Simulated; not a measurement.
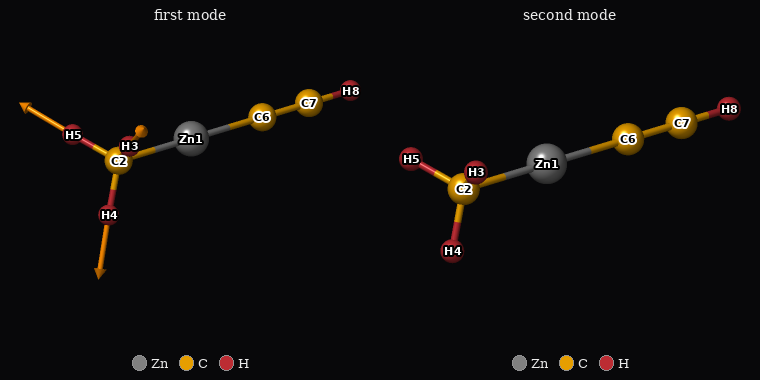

The system is ZnMe(CCH) (C₃H₄Zn); the picture shows the reference structure; its two panels give the patterns of the first and the second mode as arrows. First axis: normal mode 15 (2967 cm⁻¹). Second axis: normal mode 18 (3354 cm⁻¹). Nothing is relaxed (straight displacements along the two mass-weighted modes). The scan uses a 15 × 15 grid. Points are written as (first, second). Energies are in kJ/mol, from the lowest grid point. All numbers below come from RKS SPW92 (LDA)/def2-TZVP.

Its coordinates:

```yaml
atoms:
  - { symbol: Zn, position_ang: [-0.0004, -0.0008, 0.0389] }
  - { symbol: C, position_ang: [-0.0048, -0.0178, 1.9289] }
  - { symbol: H, position_ang: [-0.8500, 0.5671, 2.3247] }
  - { symbol: H, position_ang: [0.9260, 0.4157, 2.3273] }
  - { symbol: H, position_ang: [-0.0930, -1.0466, 2.3120] }
  - { symbol: C, position_ang: [0.0042, 0.0162, -1.8081] }
  - { symbol: C, position_ang: [0.0075, 0.0279, -3.0234] }
  - { symbol: H, position_ang: [0.0104, 0.0384, -4.1002] }
```

Range: normal mode 15 (2967 cm⁻¹) from −0.136 to 0.136 amu½·Å; normal mode 18 (3354 cm⁻¹) from −0.120 to 0.120 amu½·Å.

Q: What will the energy surface look like?

A: The lowest grid point is at (0.000 amu½·Å, 0.000 amu½·Å). No other kind of well shows on this grid. The highest grid point, (−0.136 amu½·Å, 0.120 amu½·Å), lies 70.2 kJ/mol above the lowest.

| second ↓, first → | −0.136 | −0.117 | −0.097 | −0.078 | −0.058 | −0.039 | −0.019 | 0.000 | 0.019 | 0.039 | 0.058 | 0.078 | 0.097 | 0.117 | 0.136 |
| --- | --- | --- | --- | --- | --- | --- | --- | --- | --- | --- | --- | --- | --- | --- | --- |
| 0.120 | 70.2 | 60.7 | 52.9 | 46.8 | 42.2 | 38.9 | 37.1 | 36.5 | 37.0 | 38.7 | 41.5 | 45.2 | 49.8 | 55.2 | 61.5 |
| 0.103 | 59.6 | 50.1 | 42.4 | 36.2 | 31.6 | 28.4 | 26.5 | 25.9 | 26.5 | 28.1 | 30.9 | 34.6 | 39.2 | 44.6 | 50.9 |
| 0.086 | 51.1 | 41.6 | 33.9 | 27.7 | 23.1 | 19.8 | 18.0 | 17.4 | 18.0 | 19.6 | 22.4 | 26.1 | 30.7 | 36.1 | 42.4 |
| 0.069 | 44.5 | 35.0 | 27.2 | 21.1 | 16.4 | 13.2 | 11.4 | 10.8 | 11.3 | 13.0 | 15.7 | 19.4 | 24.1 | 29.5 | 35.8 |
| 0.052 | 39.6 | 30.1 | 22.3 | 16.2 | 11.5 | 8.3 | 6.5 | 5.9 | 6.4 | 8.1 | 10.8 | 14.5 | 19.2 | 24.6 | 30.9 |
| 0.034 | 36.3 | 26.8 | 19.0 | 12.8 | 8.2 | 5.0 | 3.1 | 2.5 | 3.1 | 4.8 | 7.5 | 11.2 | 15.8 | 21.3 | 27.6 |
| 0.017 | 34.4 | 24.8 | 17.1 | 10.9 | 6.3 | 3.1 | 1.2 | 0.6 | 1.2 | 2.9 | 5.6 | 9.3 | 13.9 | 19.4 | 25.6 |
| 0.000 | 33.8 | 24.2 | 16.5 | 10.3 | 5.7 | 2.5 | 0.6 | 0.0 | 0.6 | 2.3 | 5.0 | 8.7 | 13.3 | 18.8 | 25.0 |
| −0.017 | 34.3 | 24.8 | 17.1 | 10.9 | 6.3 | 3.0 | 1.2 | 0.6 | 1.2 | 2.8 | 5.6 | 9.3 | 13.9 | 19.3 | 25.6 |
| −0.034 | 36.0 | 26.5 | 18.7 | 12.5 | 7.9 | 4.7 | 2.8 | 2.2 | 2.8 | 4.5 | 7.2 | 10.9 | 15.5 | 21.0 | 27.3 |
| −0.052 | 38.6 | 29.1 | 21.3 | 15.2 | 10.5 | 7.3 | 5.5 | 4.8 | 5.4 | 7.1 | 9.8 | 13.5 | 18.2 | 23.6 | 29.9 |
| −0.069 | 42.1 | 32.6 | 24.8 | 18.7 | 14.0 | 10.8 | 9.0 | 8.4 | 8.9 | 10.6 | 13.4 | 17.0 | 21.7 | 27.1 | 33.4 |
| −0.086 | 46.4 | 36.9 | 29.2 | 23.0 | 18.4 | 15.1 | 13.3 | 12.7 | 13.3 | 14.9 | 17.7 | 21.4 | 26.0 | 31.4 | 37.7 |
| −0.103 | 51.5 | 42.0 | 34.2 | 28.0 | 23.4 | 20.2 | 18.3 | 17.7 | 18.3 | 20.0 | 22.7 | 26.4 | 31.0 | 36.5 | 42.8 |
| −0.120 | 57.2 | 47.7 | 39.9 | 33.8 | 29.1 | 25.9 | 24.1 | 23.5 | 24.0 | 25.7 | 28.5 | 32.1 | 36.8 | 42.2 | 48.5 |

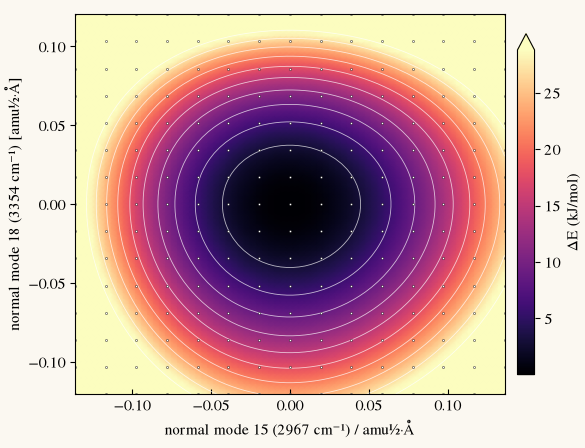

In the figure: a smooth colour map with a few white contour lines, dots at the grid points, one colour for all values above the top of the scale. Between grid points the surface is interpolated.

Time for the 225 points that were run: 8.5 min on 1 thread of Intel(R) Xeon(R) 6975P-C (Granite Rapids), on a shared host.
